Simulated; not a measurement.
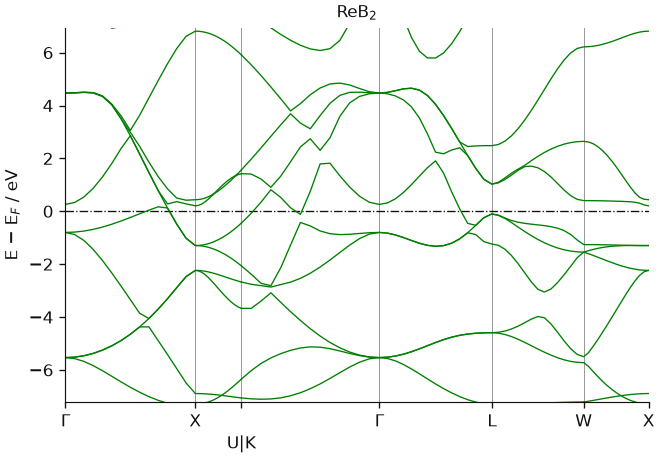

Band structure. Energies are counted from the Fermi level.

> What lattice type does the k path imply?

A face-centred cubic lattice: the path Γ–X–U|K–Γ–L–W–X runs through the special points of its Brillouin zone.

The material is ReB₂, space group Fm-3m, 3 atoms in the cell.

Method: DFT PBE, scalar-relativistic, plane waves, PAW, no spin polarisation, 16×16×16 k mesh, Gaussian smearing of 0.1 eV.

> Does this material conduct, going by its bands?

A metal: 2 bands cross the Fermi level along this path.

> Which levels at Γ lie nearest to the Fermi level?

At Γ the nearest levels lie 0.80 eV below and 0.26 eV above the Fermi level.

The structure is an invented one, so it need not be a known or stable phase. Spin-orbit coupling is left out, which matters for Re.

Cost: the PBE single point behind this (3 atoms in its input) took 52 s (wall time) on one thread of Intel Xeon Platinum 8259CL (Skylake/Cascade Lake), with a peak memory of 0.43 GiB. The host was shared with other jobs. The program was a development build.
